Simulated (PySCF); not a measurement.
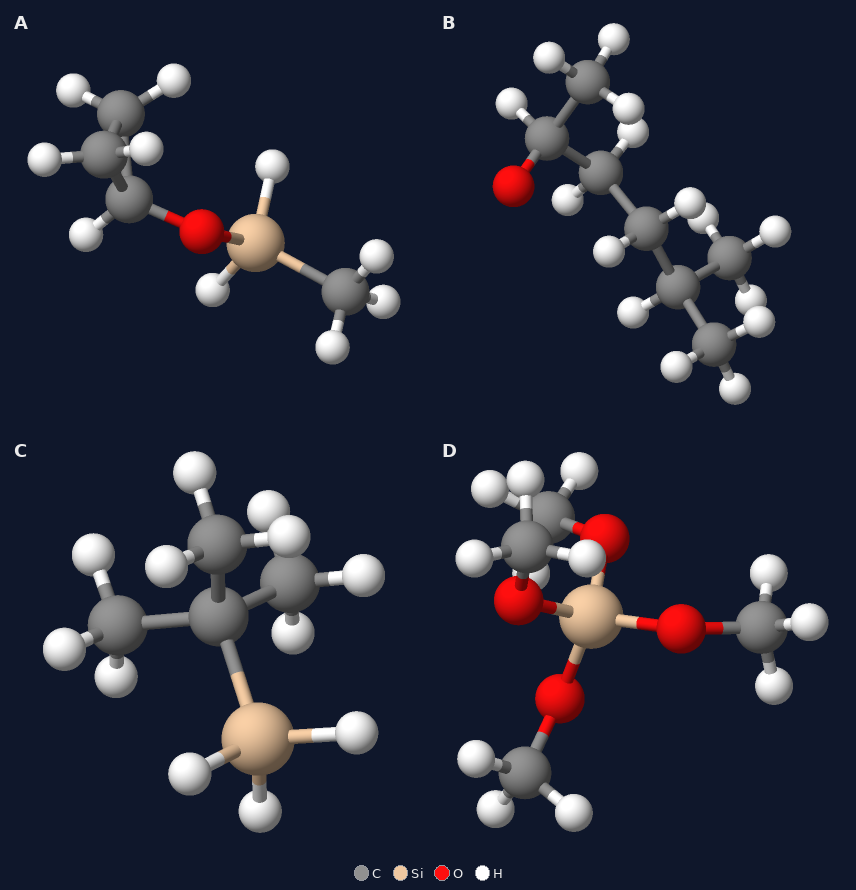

(Drawn from a calculation with PySCF.)

### Which panel belongs to which SMILES?
(1) CC(C)CC[C@H](C)[O-]
(2) CO[Si](OC)(OC)OC
(3) CC(C)(C)[SiH3]
(4) C[SiH2]OC1CC1

A is (4), B is (1), C is (3), D is (2).

Cost: 4 timed runs behind this (inputs of 16 to 23 atoms) needed 33 s to 2.8 min of wall time each, on one thread (processor not recorded).
